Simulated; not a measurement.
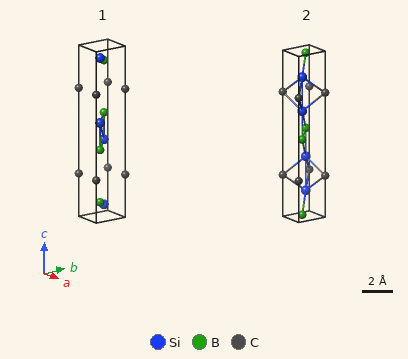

Two geometries of crystalline Si2B2C (a generated structure, set up in P6_3/mmc) (coarse preliminary run), drawn at one scale. One is the start of a relaxation, the other its converged end. A ball-and-stick model of the cell of the calculation, seen slightly off an axis.

Level of theory: DFT PBE, scalar-relativistic, plane waves, PAW. (plane-wave cutoff 420 eV; k-point mesh 6 × 6 × 2; occupations gaussian; smearing width 0.1 eV; no spin polarisation; cell and atoms relaxed; force threshold 0.04 eV/Å; at most 70 steps)

> Which one is relaxed?

Structure 2 is the relaxed one. Over 17 accepted moves (19 points after the start) the energy falls by 1393 meV per atom. The largest force component goes from 4.8 to 0.0084 eV/Å. Pressure: 23.93 GPa at the start and −0.12 GPa at the end. The line search rejected the trial step at point 15 of the run, counted from 0. The SCF was repeated once at an unchanged geometry on a basis and grid sized afresh for the cell, which shifted the energy by 1.1 meV per atom at most. The largest moves relative to the cell, 1.01 Å, are those of Si atoms. Largest moves by element: Si 1.01 Å, B 0.86 Å. C stays in place. The volume changes by −19.1 %, with a = b 3.235 → 2.955 Å (−8.7 %), c 11.951 → 11.590 Å (−3.0 %). Some distances before and after: Si–Si 4.535 → 2.376 Å, Si–Si 2.359 → 3.821 Å, B–B 2.986 → 1.791 Å, C–Si 2.938 → 2.079 Å. New near contacts form: C–Si (2.94 → 2.08 Å), Si–Si (4.54 → 2.38 Å). Among the angles between lasting bonds that change: Si–B–Si 76.6° → 130.1°, Si–B–Si 114.8° → 82.9°, B–Si–B 114.8° → 82.9°. The space group stays P6_3/mmc (No. 194).

Run time: the PBE cell relaxation behind this (10 atoms in its input) needed 65 s of wall time on one thread of Arm Neoverse V1, with a peak memory of 0.39 GiB. Command: `dft run input.yaml --threads 1 --pin off --max-ram 2560MiB --backend cpu --events-out ev --progress --plain --runs-dir out`. The host was shared, and the program was a development build.
